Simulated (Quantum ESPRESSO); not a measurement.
# Carriers in RbLiH2 (invented, alpha-NaFeO2 type), part 2 of 6

How do electrons and holes move in RbLiH2 (invented, alpha-NaFeO2 type)? Find the band edges, their curvature and the transport coefficients against doping.

Quantum ESPRESSO 7.5; DFT PBEsol, scalar-relativistic, plane waves, PseudoDojo norm-conserving pseudopotentials.

So far, gap on the ground-state mesh (eV): step 2 (a first look on a coarse mesh) 2.46.

## Step 3: Relaxation

Gaps and masses hang on the geometry, which is therefore relaxed at this level first.

relax.in reads:

```
&control
   calculation = 'vc-relax'
   prefix = 'x'
   outdir = './tmp'
   pseudo_dir = './pseudo'
   tprnfor = .true.
   tstress = .true.
   forc_conv_thr = 2.0d-05
   etot_conv_thr = 1.0d-07
   nstep = 40
/
&system
   ibrav = 0
   nat = 4
   ntyp = 3
   ecutwfc = 74.0
   occupations = 'fixed'
   nbnd = 9
/
&electrons
   conv_thr = 1.0d-11
   mixing_beta = 0.7
   electron_maxstep = 100
/
&ions
/
&cell
   press_conv_thr = 0.1
/
ATOMIC_SPECIES
 Li      6.9400  Li.upf
 Rb     85.4678  Rb.upf
 H       1.0080  H.upf
CELL_PARAMETERS angstrom
     1.796051090    1.036950580    5.865879000
    -1.796051090    1.036950580    5.865879000
     0.000000000   -2.073901160    5.865879000
ATOMIC_POSITIONS crystal
 Li     0.000000000   0.000000000   0.000000000
 Rb     0.500000000   0.500000000   0.500000000
 H      0.250000000   0.250000000   0.250000000
 H      0.750000000   0.750000000   0.750000000
K_POINTS automatic
 9 9 9 0 0 0
```

Launch:

```sh
OMP_NUM_THREADS=1 mpirun -n 4 pw.x -nk 4 -in relax.in > relax.out
```

The log of the run:

```text
[banner, memory and clock lines left out]
Program PWSCF v.7.5

     Message from routine setup:
     using ibrav=0 with symmetry is DISCOURAGED, use correct ibrav instead

     G-vector sticks info

     bravais-lattice index     =            0
     lattice parameter (alat)  =      11.7573  a.u.
     unit-cell volume          =     442.3415 (a.u.)^3
     number of atoms/cell      =            4
     number of atomic types    =            3
     number of electrons       =        14.00
     number of Kohn-Sham states=            9
     kinetic-energy cutoff     =      74.0000  Ry
     charge density cutoff     =     296.0000  Ry
     scf convergence threshold =      1.0E-11
     mixing beta               =       0.7000
     number of iterations used =            8  plain     mixing
     energy convergence thresh.=      1.0E-07
     force convergence thresh. =      2.0E-05
     press convergence thresh. =      1.0E-01
     Exchange-correlation= PBESOL
                           (   1   4  10   8   0   0   0)
     nstep                     =           40

     celldm(1)=  11.757317  celldm(2)=   0.000000  celldm(3)=   0.000000
     celldm(4)=   0.000000  celldm(5)=   0.000000  celldm(6)=   0.000000

     crystal axes: (cart. coord. in units of alat)
               a(1) = (   0.288675   0.166667   0.942809 )
               a(2) = (  -0.288675   0.166667   0.942809 )
               a(3) = (   0.000000  -0.333333   0.942809 )

     reciprocal axes: (cart. coord. in units 2 pi/alat)
               b(1) = (  1.732051  1.000000  0.353553 )
               b(2) = ( -1.732051  1.000000  0.353553 )
               b(3) = (  0.000000 -2.000000  0.353553 )

     PseudoPot. # 1 for Li read from file:
     ./pseudo/Li.upf
     Pseudo is Norm-conserving, Zval =  3.0
     Using radial grid of 1944 points,  4 beta functions with:
                l(1) =   0
                l(2) =   0
                l(3) =   1
                l(4) =   1

     PseudoPot. # 2 for Rb read from file:
     ./pseudo/Rb.upf
     Pseudo is Norm-conserving + core correction, Zval =  9.0
     Using radial grid of 2280 points,  6 beta functions with:
                l(1) =   0
                l(2) =   0
                l(3) =   1
                l(4) =   1
                l(5) =   2
                l(6) =   2

     PseudoPot. # 3 for H  read from file:
     ./pseudo/H.upf
     Pseudo is Norm-conserving, Zval =  1.0
     Using radial grid of 1180 points,  3 beta functions with:
                l(1) =   0
                l(2) =   0
                l(3) =   1

     atomic species   valence    mass     pseudopotential
     Li                3.00     6.94000     Li( 1.00)
     Rb                9.00    85.46780     Rb( 1.00)
     H                 1.00     1.00800     H ( 1.00)

     12 Sym. Ops., with inversion, found

   Cartesian axes

     site n.     atom                  positions (alat units)
         1        Li     tau(   1) = (   0.0000000   0.0000000   0.0000000  )
         2        Rb     tau(   2) = (   0.0000000   0.0000000   1.4142136  )
         3        H      tau(   3) = (   0.0000000   0.0000000   0.7071068  )
         4        H      tau(   4) = (  -0.0000000   0.0000000   2.1213204  )

     number of k points=    85
                       cart. coord. in units 2pi/alat
        k(    1) = (   0.0000000   0.0000000   0.0000000), wk =   0.0027435
        k(    2) = (   0.0000000  -0.2222222   0.0392837), wk =   0.0164609
        k(    3) = (   0.0000000  -0.4444445   0.0785674), wk =   0.0164609
        k(    4) = (   0.0000000  -0.6666667   0.1178511), wk =   0.0164609
        k(    5) = (   0.0000000  -0.8888890   0.1571348), wk =   0.0164609
        k(    6) = (  -0.1924501  -0.1111111   0.0785674), wk =   0.0164609
        k(    7) = (  -0.1924501  -0.3333334   0.1178511), wk =   0.0329218
        k(    8) = (  -0.1924501  -0.5555556   0.1571348), wk =   0.0329218
        k(    9) = (  -0.1924501  -0.7777779   0.1964185), wk =   0.0329218
        k(   10) = (  -0.1924501   1.0000001  -0.1178511), wk =   0.0329218
        k(   11) = (  -0.1924501   0.7777779  -0.0785674), wk =   0.0329218
        k(   12) = (  -0.1924501   0.5555556  -0.0392837), wk =   0.0329218
        k(   13) = (  -0.1924501   0.3333334  -0.0000000), wk =   0.0164609
        k(   14) = (  -0.3849002  -0.2222222   0.1571348), wk =   0.0164609
        k(   15) = (  -0.3849002  -0.4444445   0.1964185), wk =   0.0329218
        k(   16) = (  -0.3849002  -0.6666667   0.2357023), wk =   0.0329218
[...]
Dense  grid:    37933 G-vectors     FFT dimensions: (  72,  72,  72)

     Initial potential from superposition of free atoms

     starting charge      13.9712, renormalised to      14.0000
     Starting wfcs are    9 randomized atomic wfcs

     per-process dynamical memory:    64.4 Mb

     Self-consistent Calculation

     iteration #  1     ecut=    74.00 Ry     beta= 0.70
     Davidson diagonalization with overlap
     ethr =  1.00E-02,  avg # of iterations =  5.2

     total energy              =     -70.64781826 Ry
     estimated scf accuracy    <       0.21708897 Ry

     iteration #  2     ecut=    74.00 Ry     beta= 0.70
     Davidson diagonalization with overlap
     ethr =  1.55E-03,  avg # of iterations =  2.1

     total energy              =     -70.69330509 Ry
     estimated scf accuracy    <       0.00674733 Ry

     iteration #  3     ecut=    74.00 Ry     beta= 0.70
     Davidson diagonalization with overlap
     ethr =  4.82E-05,  avg # of iterations =  6.0

     total energy              =     -70.69483895 Ry
     estimated scf accuracy    <       0.00045440 Ry

     iteration #  4     ecut=    74.00 Ry     beta= 0.70
     Davidson diagonalization with overlap
     ethr =  3.25E-06,  avg # of iterations =  3.9

     total energy              =     -70.69495592 Ry
     estimated scf accuracy    <       0.00005033 Ry

     iteration #  5     ecut=    74.00 Ry     beta= 0.70
     Davidson diagonalization with overlap
     ethr =  3.59E-07,  avg # of iterations =  2.1

     total energy              =     -70.69496558 Ry
     estimated scf accuracy    <       0.00000259 Ry

     iteration #  6     ecut=    74.00 Ry     beta= 0.70
     Davidson diagonalization with overlap
     ethr =  1.85E-08,  avg # of iterations =  2.5

     total energy              =     -70.69496607 Ry
     estimated scf accuracy    <       0.00000015 Ry

     iteration #  7     ecut=    74.00 Ry     beta= 0.70
     Davidson diagonalization with overlap
     ethr =  1.09E-09,  avg # of iterations =  2.9

     total energy              =     -70.69496611 Ry
[...]
c_bands:  1 eigenvalues not converged
     c_bands:  1 eigenvalues not converged
     c_bands:  2 eigenvalues not converged
     c_bands:  1 eigenvalues not converged
     c_bands:  1 eigenvalues not converged
     c_bands:  1 eigenvalues not converged
     c_bands:  2 eigenvalues not converged
     c_bands:  1 eigenvalues not converged
     c_bands:  1 eigenvalues not converged
     c_bands:  1 eigenvalues not converged
[...]
total energy              =     -70.72845466 Ry
[...]
iteration #  4     ecut=    74.00 Ry     beta= 0.70
     Davidson diagonalization with overlap
     ethr =  2.90E-06,  avg # of iterations =  6.2

     total energy              =     -70.72856143 Ry
     estimated scf accuracy    <       0.00002848 Ry

     iteration #  5     ecut=    74.00 Ry     beta= 0.70
     Davidson diagonalization with overlap
     ethr =  2.03E-07,  avg # of iterations =  2.0

     total energy              =     -70.72856493 Ry
     estimated scf accuracy    <       0.00000068 Ry

     iteration #  6     ecut=    74.00 Ry     beta= 0.70
     Davidson diagonalization with overlap
     ethr =  4.85E-09,  avg # of iterations =  3.1

     total energy              =     -70.72856517 Ry
     estimated scf accuracy    <       0.00000004 Ry

     iteration #  7     ecut=    74.00 Ry     beta= 0.70
     Davidson diagonalization with overlap
     ethr =  2.72E-10,  avg # of iterations =  2.5

     total energy              =     -70.72856518 Ry
     estimated scf accuracy    <          2.3E-09 Ry

     iteration #  8     ecut=    74.00 Ry     beta= 0.70
     Davidson diagonalization with overlap
     ethr =  1.62E-11,  avg # of iterations =  2.4

     total energy              =     -70.72856518 Ry
     estimated scf accuracy    <          7.3E-11 Ry

     iteration #  9     ecut=    74.00 Ry     beta= 0.70
     Davidson diagonalization with overlap
     ethr =  5.19E-13,  avg # of iterations =  3.5

     total energy              =     -70.72856518 Ry
     estimated scf accuracy    <          1.3E-11 Ry

     iteration # 10     ecut=    74.00 Ry     beta= 0.70
     Davidson diagonalization with overlap
     ethr =  1.00E-13,  avg # of iterations =  2.1

     total energy              =     -70.72856518 Ry
     estimated scf accuracy    <          3.0E-13 Ry

     iteration # 11     ecut=    74.00 Ry     beta= 0.70
     Davidson diagonalization with overlap
     ethr =  1.00E-13,  avg # of iterations =  1.0

     End of self-consistent calculation

          k = 0.0000 0.0000 0.0000 (  4651 PWs)   bands (ev):

[...]
k = 0.0000-0.6838 0.1146 (  4649 PWs)   bands (ev):

[...]
k = 0.0000-0.9117 0.1527 (  4657 PWs)   bands (ev):

[...]
k =-0.7895 1.3675-0.0000 (  4643 PWs)   bands (ev):

[...]
k = 0.0000-0.2279 0.1527 (  4630 PWs)   bands (ev):

[...]
k = 0.0000-0.4558 0.1909 (  4638 PWs)   bands (ev):

[...]
k = 0.0000-0.6838 0.2291 (  4641 PWs)   bands (ev):

[...]
k =-0.0000 1.1396-0.0764 (  4656 PWs)   bands (ev):

[...]
k =-0.0000 0.9117-0.0382 (  4665 PWs)   bands (ev):

[...]
k =-0.0000 0.6838-0.0000 (  4662 PWs)   bands (ev):

[...]
k =-0.1974 1.2535-0.0382 (  4651 PWs)   bands (ev):

[...]
k =-0.1974 1.0256-0.0000 (  4648 PWs)   bands (ev):

[...]
k =-0.3948 1.3675-0.0000 (  4653 PWs)   bands (ev):

[...]
k =-0.5921-0.3419 0.3437 (  4645 PWs)   bands (ev):

[...]
k = 0.9869 0.1140-0.1909 (  4666 PWs)   bands (ev):

[...]
k = 0.7895 0.4558-0.1909 (  4650 PWs)   bands (ev):

[...]
k = 0.7895 0.2279-0.1527 (  4658 PWs)   bands (ev):

[...]
k = 0.5921 0.3419-0.1146 (  4663 PWs)   bands (ev):

[...]
k =-0.0000-0.0000 0.2291 (  4630 PWs)   bands (ev):

[...]
k = 0.0000-0.2279 0.2673 (  4627 PWs)   bands (ev):

[...]
k = 0.0000-0.4558 0.3055 (  4642 PWs)   bands (ev):

[...]
k =-0.0000 1.3675-0.0000 (  4625 PWs)   bands (ev):

[...]
k =-0.1974-0.1140 0.3055 (  4634 PWs)   bands (ev):

[...]
k =-0.1974-0.3419 0.3437 (  4646 PWs)   bands (ev):

[...]
k =-0.3948-0.2279 0.3819 (  4639 PWs)   bands (ev):

[...]
k =-0.3948 1.5954 0.0764 (  4650 PWs)   bands (ev):

[...]
k =-0.3948 1.3675 0.1146 (  4648 PWs)   bands (ev):

[...]
k =-0.3948 1.1396 0.1527 (  4664 PWs)   bands (ev):

[...]
k = 1.1843 0.6838-0.2291 (  4630 PWs)   bands (ev):

[...]
k = 1.1843 0.4558-0.1909 (  4646 PWs)   bands (ev):

[...]
k = 0.9869 0.5698-0.1527 (  4654 PWs)   bands (ev):

[...]
k =-0.0000-0.0000 0.3437 (  4636 PWs)   bands (ev):

[...]
k = 0.0000-0.2279 0.3819 (  4625 PWs)   bands (ev):

[...]
k =-0.0000 1.5954 0.0764 (  4634 PWs)   bands (ev):

   -41.6835 -23.9972  -8.2167  -8.0657  -7.6069   0.3861   1.6599   6.8530
     8.1272

          k =-0.0000 1.3675 0.1146 (  4635 PWs)   bands (ev):

   -41.6827 -23.9164  -8.7611  -7.9183  -7.7298   0.7439   2.2451   5.9596
     7.1795

          k =-0.1974-0.1140 0.4200 (  4627 PWs)   bands (ev):

   -41.6843 -24.0664  -8.1904  -7.6808  -7.4949   0.1380   1.1252   6.5239
     8.7975

          k =-0.1974 1.7094 0.1146 (  4633 PWs)   bands (ev):

   -41.6838 -24.0183  -8.1055  -8.0406  -7.5966   0.3803   1.4112   7.1659
     7.9599

          k =-0.1974 1.4815 0.1527 (  4643 PWs)   bands (ev):

   -41.6830 -23.9431  -8.5298  -7.9691  -7.7642   0.6739   1.9925   6.7796
     7.6687

          k = 1.3817 0.7977-0.1909 (  4646 PWs)   bands (ev):

   -41.6835 -23.9972  -8.2169  -8.0673  -7.6070   0.4819   1.5389   6.9686
     8.1880

          k =-0.0000-0.0000 0.4582 (  4610 PWs)   bands (ev):

   -41.6845 -24.0934  -8.2394  -7.4494  -7.4494   0.1217   0.8154   6.2353
    10.6409

          k =-0.0000 1.8233 0.1527 (  4625 PWs)   bands (ev):

   -41.6843 -24.0664  -8.1923  -7.6807  -7.4948   0.2661   0.9708   6.6103
     8.7926

     highest occupied, lowest unoccupied level (ev):     2.6858    5.1894

!    total energy              =     -70.72856518 Ry
     estimated scf accuracy    <          9.2E-15 Ry

     The total energy is the sum of the following terms:
     one-electron contribution =     -23.41488956 Ry
     hartree contribution      =      13.54705809 Ry
     xc contribution           =     -18.65389127 Ry
     ewald contribution        =     -42.20684244 Ry

     convergence has been achieved in  11 iterations

     Forces acting on atoms (cartesian axes, Ry/au):

     atom    1 type  1   force =     0.00000000    0.00000000   -0.00000000
     atom    2 type  2   force =     0.00000000    0.00000000    0.00000000
     atom    3 type  3   force =     0.00000000    0.00000000   -0.00000040
     atom    4 type  3   force =    -0.00000000   -0.00000000    0.00000040

     Total force =     0.000001     Total SCF correction =     0.000000

     Computing stress (Cartesian axis) and pressure

          total   stress  (Ry/bohr**3)                   (kbar)     P=       -0.01
  -0.00000037   0.00000000  -0.00000000           -0.05        0.00       -0.00
   0.00000000  -0.00000037  -0.00000000            0.00       -0.05       -0.00
  -0.00000000  -0.00000000   0.00000062           -0.00       -0.00        0.09

     XML data file, charge density, pseudopotentials, collected wavefunctions
```

Run time: 13 min. Hardware: 4 MPI ranks of Arm Neoverse V1, shared host; peak memory 0.15 GiB.

The steps of the relaxation:

| step | energy less that of the first step (eV) | largest force (eV/Å) | volume (Å³) |
| --- | --- | --- | --- |
| 1 | 0.0000 | 1.1282 | 65.55 |
| 2 | -0.0647 | 1.0297 | 66.45 |
| 3 | -0.1264 | 0.9282 | 67.33 |
| 4 | -0.2036 | 0.7866 | 68.47 |
| 5 | -0.2912 | 0.5905 | 69.92 |
| 6 | -0.3705 | 0.3236 | 71.66 |
| 7 | -0.3998 | 0.1063 | 72.56 |
| 8 | -0.4079 | 0.0565 | 72.14 |
| 9 | -0.4211 | 0.0095 | 70.99 |
| 10 | -0.4435 | 0.0500 | 68.05 |
| 11 | -0.4556 | 0.0645 | 64.35 |
| 12 | -0.4569 | 0.0272 | 64.13 |
| 13 | -0.4571 | 0.0014 | 64.12 |
| 14 | -0.4571 | 0.0013 | 64.12 |
| 15 | -0.4572 | 0.0012 | 64.12 |
| 16 | -0.4572 | 0.0010 | 64.12 |
| 17 | -0.4572 | 0.0008 | 64.11 |
| 18 | -0.4572 | 0.0004 | 64.11 |
| 19 | -0.4572 | 0.0000 | 64.10 |
| 20 | -0.4572 | 0.0000 | 64.10 |
| 21 | -0.4571 | 0.0000 | 64.10 |

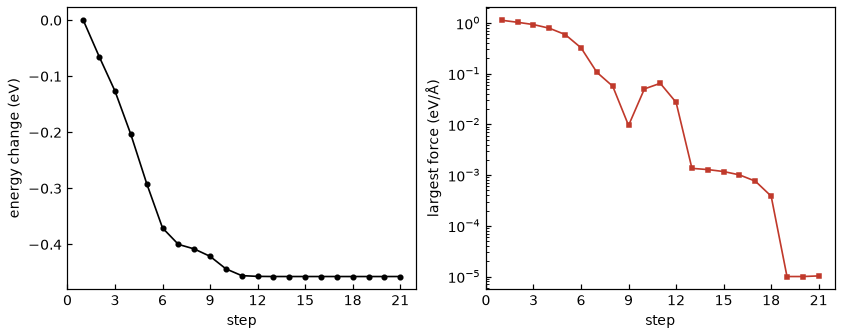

Energy and largest force along the relaxation.

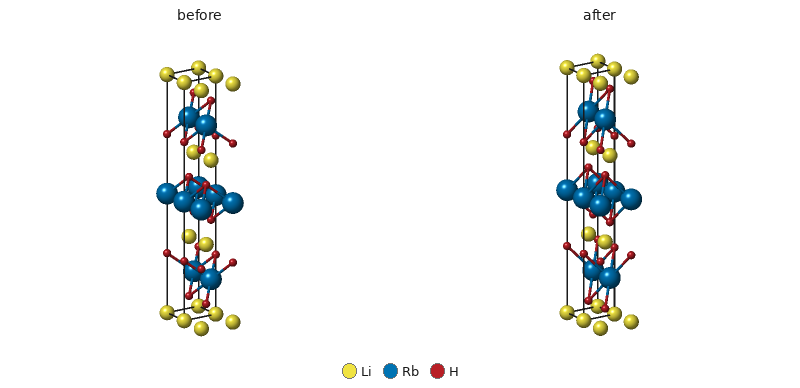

Before and after, at one scale. Bonds to atoms that aren't drawn are left out.

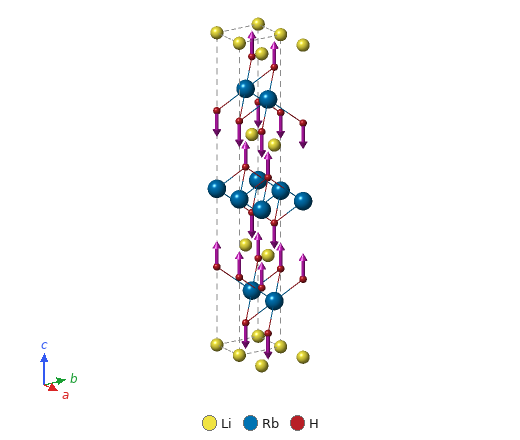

Displacements in the relaxation, exaggerated, measured against the changing cell; the longest in the cell stands for 0.40 Å. Bonds to atoms that aren't drawn are left out. 2×1×1 conventional cells are drawn. Some periodic images of atoms are drawn too.

| conventional cell, symmetrised | before | after | change |
| --- | --- | --- | --- |
| a (Å) | 3.592 | 3.502 | -2.5 % |
| b (Å) | 3.592 | 3.502 | -2.5 % |
| c (Å) | 17.598 | 18.103 | +2.9 % |
| volume (Å³/atom) | 16.39 | 16.03 | -2.2 % |

The atoms that moved most (Å, as changes of fractional coordinates times the final cell):

| atom | dx | dy | dz | length |
| --- | --- | --- | --- | --- |
| H4 | 0.000 | 0.000 | -0.402 | 0.402 |
| H3 | 0.000 | 0.000 | 0.402 | 0.402 |

Final coordinates:

```xyz
4
Lattice="1.7512 1.0110 6.0345 -1.7512 1.0110 6.0345 0.0000 -2.0221 6.0345" Properties=species:S:1:pos:R:3 pbc="T T T"
Li    0.0000    0.0000    0.0000
Rb    0.0000    0.0000    9.0517
H     0.0000    0.0000    4.9278
H     0.0000    0.0000   13.1757
```

Numbers from this step:

- free energy: -962.3112 eV
- energy per atom: -240.5778 eV
- volume per atom: 16.03 Å³
- pressure: -3.33e-4 GPa
- gap on the ground-state mesh: 2.504 eV

The relaxation ends with a largest force of 1.0e-5 eV/Å.

(Part 2 of 6 ends here.)

[Launcher and loader lines and one remark on files are left out of these logs.]

[Logs are printed without paths, hosts, clocks, repeated set-up lines and the standing remarks that a program may print on its own settings, such as how far it seeks lower states.]

[Hosts, paths, dates, database ids (printed as entryN), source tags and the programs' standing remarks are cut or masked in the printed files.]
